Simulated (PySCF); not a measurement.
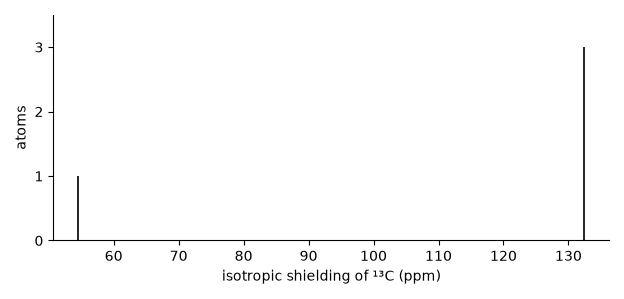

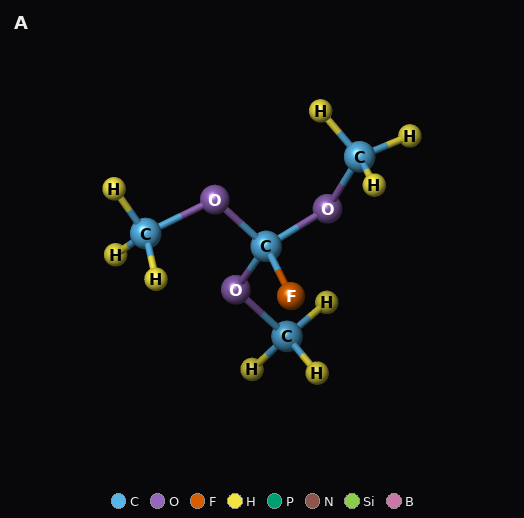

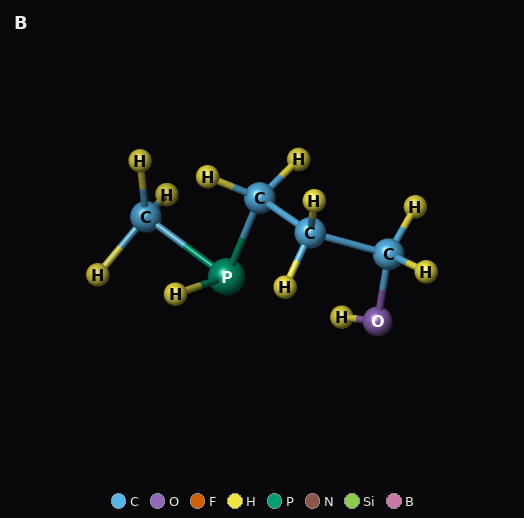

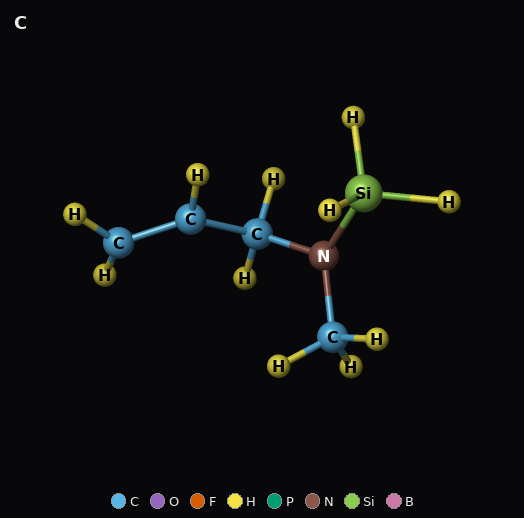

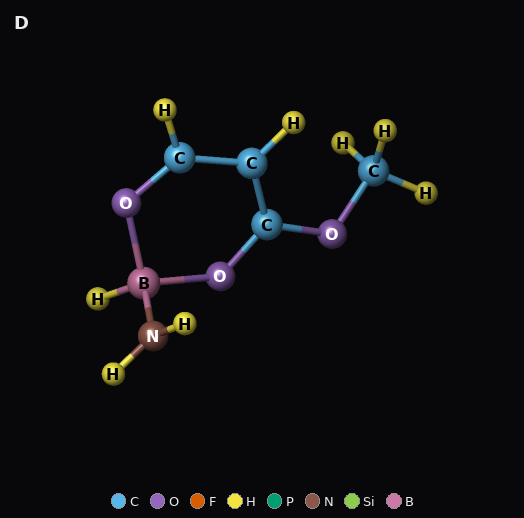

The sticks are computed shieldings of one of the molecules, for one fixed geometry (GFN2-xTB) with near-equal lines merged to their mean. Low shielding means a high chemical shift. Method: GIAO PBE0/pcSseg-1 NMR shielding, non-relativistic, gas phase (PySCF 2.14.0).

### Which molecule gives this pattern?

A, `COC(F)(OC)OC`. Its 4 C atoms give lines at 54.6, 132.4 (3 atoms) ppm.

Cost: 4 timed runs behind this (PBE0/pcSseg-1 NMR shielding; inputs of 17 atoms) took 49 to 74 s of wall time each, on one thread (processor not recorded).
